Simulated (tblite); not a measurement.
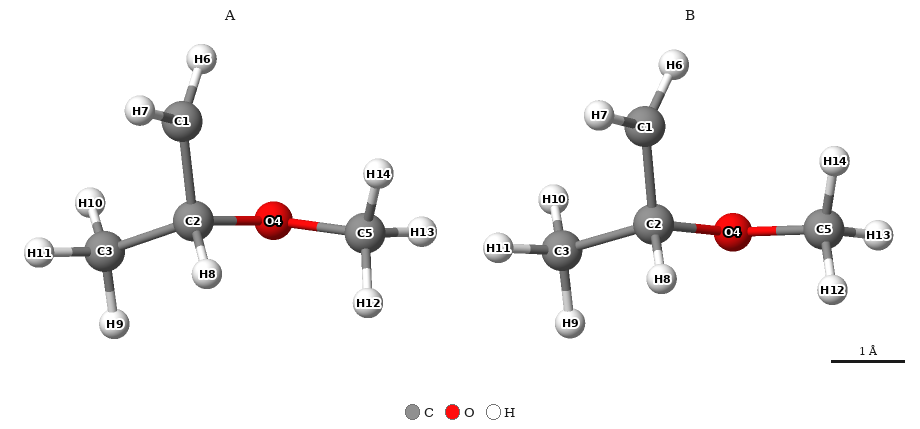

Two geometries of C4H9O (multiplicity 2), drawn at one scale. One is the start of a relaxation, the other its converged end. A ball-and-stick model, seen at a tilt.

Method: tblite 0.8.0, GFN2-xTB geometry optimisation, gas phase. 

Q: Which one is relaxed?

A: Structure B is the relaxed one. The largest move after the best rigid fit is that of H12, 0.27 Å. Largest moves by element: H 0.27 Å, O 0.16 Å, C 0.09 Å. Some distances before and after: C2–C3 1.514 → 1.544 Å, C3–H11 1.106 → 1.086 Å, C1–H7 1.091 → 1.072 Å, O4–C5 1.422 → 1.403 Å. Among the angles between lasting bonds that change: C1–C2–O4 108.2° → 112.9°, C2–C3–H10 112.2° → 109.2°, H9–C3–H10 106.3° → 108.9°. The energy falls by 0.087 eV in 62 geometry steps. Cost: 0.17 s on 1 thread of Arm Neoverse V2 (shared host).
